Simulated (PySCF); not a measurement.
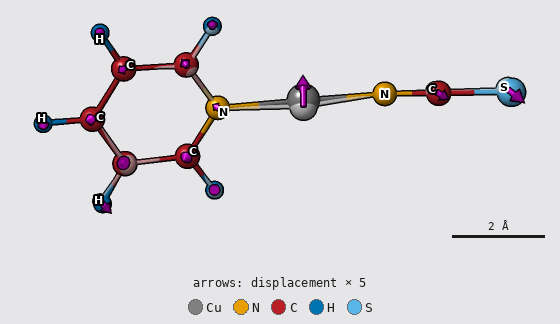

A relaxation of C₆H₅CuN₂S. The starting structure is drawn faded, the final one solid; purple arrows show the displacements, 5 times their true length. The two geometries are superimposed by the best rigid fit.

A ball-and-stick model, seen at a tilt.

The start comes from GFN2-xTB. Its atoms were then displaced at random by about 0.03 Å.

Computed with PBE0-D3(BJ)/def2-SVP geometry optimisation, gas phase in PySCF. 

**Which element moves most?**

Copper: up to 0.15 Å, against 0.10 Å for sulfur.

**Describe the change and its energy.**

The largest move after the best rigid fit is that of the Cu atom, 0.15 Å. By element the largest moves are Cu 0.15 Å, S 0.10 Å, C 0.09 Å, H 0.08 Å, N 0.04 Å. Near-neighbour distances that change, for instance: C–N 1.132 → 1.186 Å, C–H 1.141 → 1.092 Å, Cu–N 1.860 → 1.903 Å, C–C 1.353 → 1.393 Å. Bond angles that change, for instance: N–Cu–N 171.3° → 179.2°, C–C–H 117.2° → 121.4°, Cu–N–C 171.8° → 175.9°. Over 10 geometry steps the energy falls by 52.8 kJ/mol. Cost: 6.4 min on 2 threads of Intel(R) Xeon(R) Processor @ 2.50GHz, with other jobs on the host.
